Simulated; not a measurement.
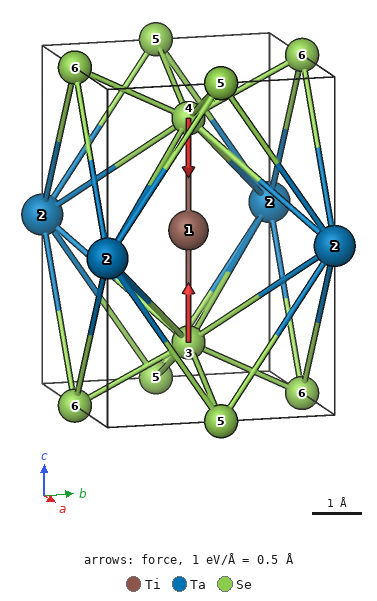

Starting geometry of solid TaTiSe$_{4}$ (a generated structure, set up in P4/mmm) (coarse preliminary run) with the computed forces as red arrows. A ball-and-stick model of the cell of the calculation, seen slightly off an axis.

Method: DFT PBE, scalar-relativistic, plane waves, PAW.

Input file:
```yaml
crystal:
  lattice:
    - [4.83592584, 0.0, 0.0]
    - [0.0, 4.83592584, 0.0]
    - [0.0, 0.0, 7.04830585]
  atoms:
    - { symbol: Ti, position: [0.5, 0.5, 0.5], spin: 1.0 }
    - { symbol: Ta, position: [0.0, 0.0, 0.5] }
    - { symbol: Se, position: [0.5, 0.5, 0.16828676] }
    - { symbol: Se, position: [0.5, 0.5, 0.83171324] }
    - { symbol: Se, position: [0.0, 0.5, 0.0] }
    - { symbol: Se, position: [0.5, 0.0, 0.0] }
basis:
  ecutwfc: 420
kpoints:
  mp_grid: { grid: [4, 4, 4] }
hamiltonian:
  xc: pbe
scf:
  occupations: { method: gaussian, width: 0.1 }
  lower_state_search: "off"
output:
  forces: true
  stress: true
  eigenvalues: true
  populations: true
magnetization:
  spin_polarized: true
relax:
  adjacent_minimum: "off"
  f_tol: 0.04
  max_steps: 70
  cell: { stress_tol: 0.4 }
```

Launched with:
```bash
dft run input.yaml --threads 1 --pin off --max-ram 2560MiB --backend cpu --events-out ev --progress --plain --runs-dir out
```

Is this structure relaxed? If not, where do the atoms go?

It isn't relaxed: the largest force vector, on Se atoms, is 2.53 eV/Å. The atoms end up moving mostly along the starting forces (cosine between the two patterns 1.00). The energy falls by 1150 meV per atom in 18 accepted moves (21 points after the start). The largest force component goes from 2.5 to 0.0027 eV/Å. The pressure goes from 2.25 to 0.00 GPa. At 3 points the geometry stayed and the basis and grid were re-selected for the new cell (energy shift of 64.5 meV per atom at most each time). The largest moves relative to the cell, 1.88 Å, are those of Se3 and Se4. Se4 goes along −c. Ti and Ta stay in place. The drawn cell changes as follows: a = b 4.836 → 3.745 Å (−22.5 %), c 7.048 → 12.603 Å (+78.8 %); the volume changes by +7.3 %. Among the contacts that change: Se3–Se4 2.372 → 8.002 Å, Ta2–Se5 4.274 → 6.574 Å, Se3–Se5 2.693 → 4.418 Å, Se5–Se6 3.420 → 2.648 Å. New bonds form: Se5–Se6 (3.42 → 2.65 Å), Ti1–Ta2 (3.42 → 2.65 Å). Bonds break: Se3–Se4 (2.37 → 8.00 Å), Se3–Se5 (2.69 → 4.42 Å), Se3–Se6 (2.69 → 4.42 Å), Se4–Se5 (2.69 → 4.42 Å). The space group stays P4/mmm (No. 123). The program noted that the starting moments weren't kept. The run may lie on a higher electronic state than the lowest, so the end point isn't shown to be the ground-state structure. Cost: 15 min on 1 thread of Arm Neoverse V1, with other jobs on the host, peak memory 0.63 GiB.
